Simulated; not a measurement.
## Electronic structure of CH₃Al₂F (SMILES [F][AlH][CH2][Al]) in real space

```yaml
atoms:
  - { symbol: C, position_ang: [0.2882, -0.5150, -0.8422] }
  - { symbol: Al, position_ang: [1.4422, -0.0037, -2.3958] }
  - { symbol: Al, position_ang: [-0.5642, 0.8287, 0.2511] }
  - { symbol: F, position_ang: [0.2925, 1.5358, 1.4936] }
  - { symbol: H, position_ang: [-0.5020, -1.1697, -1.2504] }
  - { symbol: H, position_ang: [-2.0207, 1.4129, 0.0108] }
  - { symbol: H, position_ang: [0.9449, -1.1315, -0.2028] }
```

Geometry: B3LYP/6-31G*.

Level of theory: isolated molecule in a Gaussian basis; Kohn-Sham density functional theory, functional PBE0.

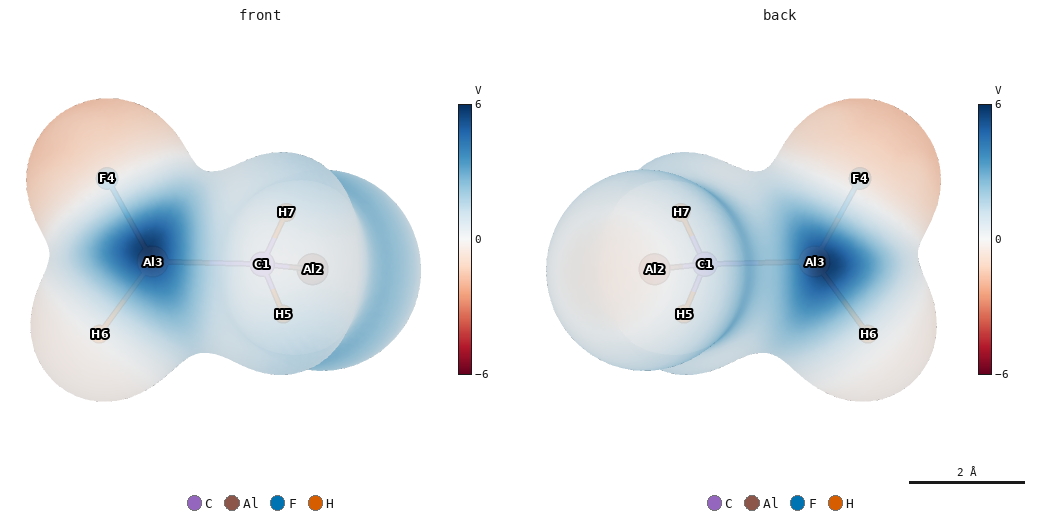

Figure 1. The electrostatic potential painted on the density surface at 0.004 e/bohr³, seen from the front and from behind; red is negative and blue positive.

**Where is the surface potential most negative and most positive?**

The most negative region (about −1.6 V) lies over F4, the most positive (about +5.5 V) over Al3.

**How polar is the molecule by this calculation?**

Its dipole moment is 2.12 D.

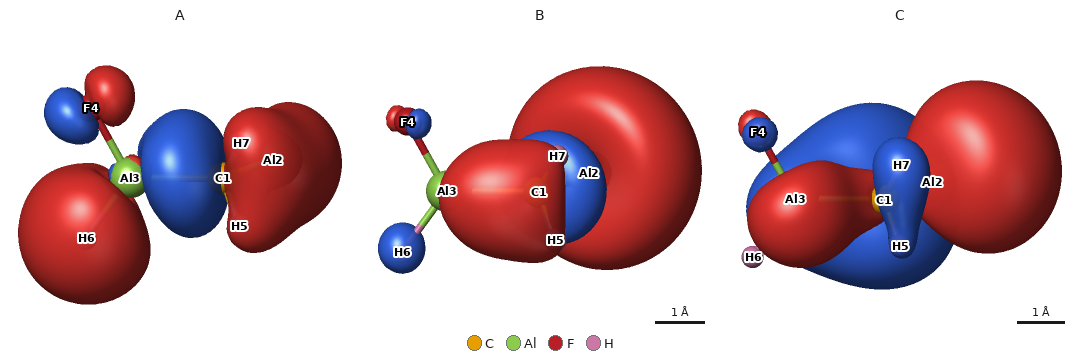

Figure 2. Three frontier orbitals at ±0.06 Å⁻³ᐟ² (blue and red are the two phases), in no order.

**Order the three orbitals by energy and name them.**

A is the HOMO−1 (−8.44 eV). By Hirshfeld shares it lies mainly on C1 (about 30 %), H6 (about 25 %), Al3 (about 25 %) and Al2 (about 10 %). B is the HOMO (−5.96 eV). By Hirshfeld shares it lies mainly on Al2 (about 70 %) and C1 (about 20 %). C is the LUMO (−1.74 eV). By Hirshfeld shares it lies mainly on Al2 (about 75 %), Al3 (about 15 %) and C1 (about 5 %).

**What is the HOMO–LUMO gap?**

4.22 eV between the orbital energies.

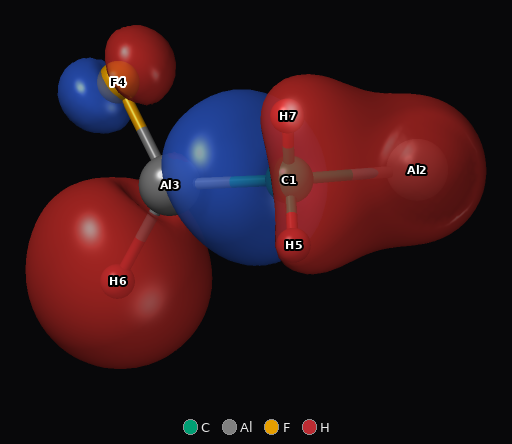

Figure 3. The HOMO−1 at ±0.08 Å⁻³ᐟ² (blue and red are the two phases), seen at a tilt.

**Describe this orbital and give its energy.**

By Hirshfeld shares it lies mainly on C1 (about 30 %), H6 (about 25 %), Al3 (about 25 %) and Al2 (about 10 %). Its energy is −8.44 eV.

Cost: the run behind this (7 atoms in its input) took 9.6 s on one thread of Arm Neoverse V1. Launch command: `dft run input.yaml --threads 1 --pin off --max-ram 2610MiB --events-out events.jsonl --progress --plain --runs-dir runs`. The host was shared, and the program was a development build.
